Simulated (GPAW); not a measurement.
# BN in line between two Ru chains: one junction, four ways to compute it

The conductance of BN in line between two Ru chains at zero bias, for electrons of each energy, on one geometry (GPAW), by PBE and DZP basis; PBE and SZP basis; PBE and SZ basis; revPBE and DZP basis. SZ, SZP and DZP are atomic-orbital bases of growing size. The atoms stand where they were built, without relaxation. Both spins are treated alike.

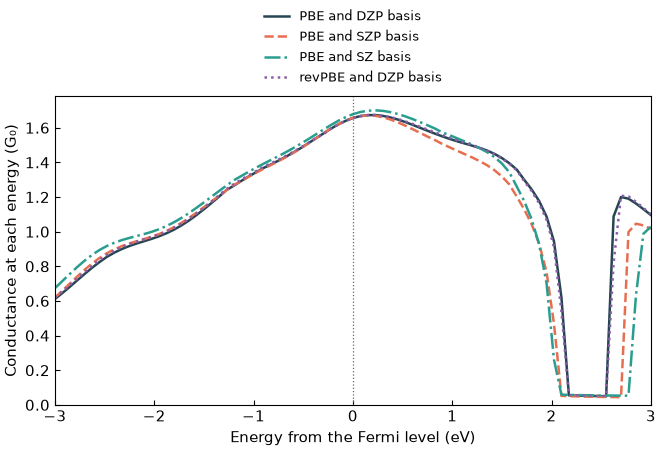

| run | conductance at the Fermi level (G₀ = 2e²/h) |
| --- | --- |
| PBE and DZP basis | 1.66 |
| PBE and SZP basis | 1.66 |
| PBE and SZ basis | 1.68 |
| revPBE and DZP basis | 1.66 |

At the Fermi level the conductances lie within 2 % of each other. The largest difference from the first one anywhere in the window is 1.2 G₀.

Wall times in the study that this comes from, which may hold more runs than are used here (GPAW, transmission, BRu14N, 16 atoms, k-mesh 1×1×3, transverse mesh 1×1), all on 1 thread of Arm Neoverse N1, shared host:

| level | basis | wall time |
| --- | --- | --- |
| PBE, LCAO | dzp | 11 min |
| PBE, LCAO | szp(dzp) | 8.1 min |
| PBE, LCAO | sz(dzp) | 5.3 min |
| revPBE, LCAO | dzp | 12 min |
